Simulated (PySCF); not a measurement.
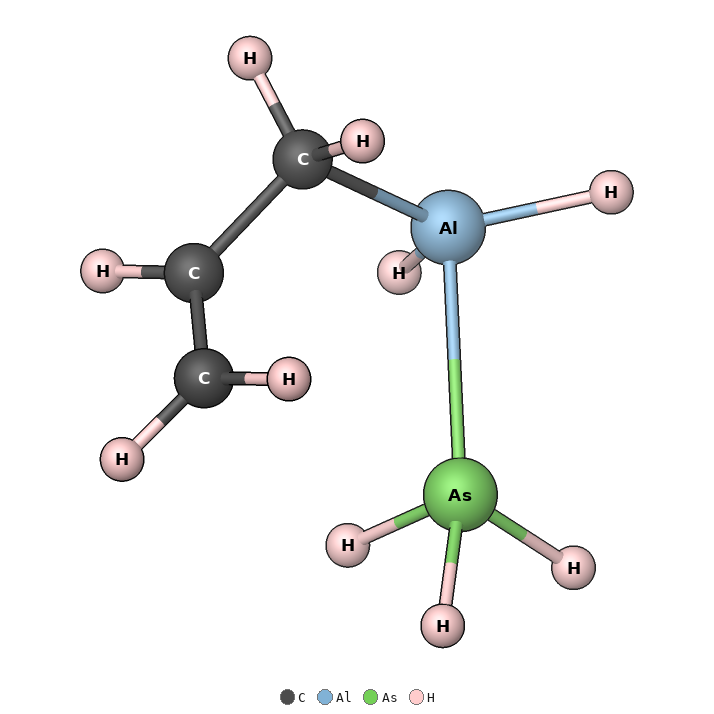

The computed structure is the end point of a GFN2-xTB optimisation. No frequency run is at hand to confirm it as a minimum. Method: CAM-B3LYP/def2-SVPD, gas phase (PySCF 2.14.0). Excitations: vertical, linear response.

Predict the main results.

The species is C₃H₁₀AlAs (`C=C[CH2][AlH2-][AsH3+]`).
- dipole moment: 2.16 D
- HOMO energy (Kohn–Sham orbital): −7.85 eV
- LUMO energy (Kohn–Sham orbital): −0.17 eV
- HOMO–LUMO gap: 7.68 eV
- mean static polarisability: 100.1 bohr³
- lowest vertical singlet excitation: 4.79 eV
- its oscillator strength: 0.003
- brightest of the 8 lowest singlets: 6.80 eV
- its oscillator strength: 0.14

The geometry is semi-empirical. Around Al, As such bond lengths and angles can be off by a tenth of an ångström or more and by several degrees, and values that hang on the shape move with them.

Time and hardware: the TDDFT CAM-B3LYP/def2-SVPD run behind this (15 atoms in its input) took 67 s on one thread of Arm Neoverse N1, with a peak memory of 0.93 GiB. The host was shared, so the time is rough.
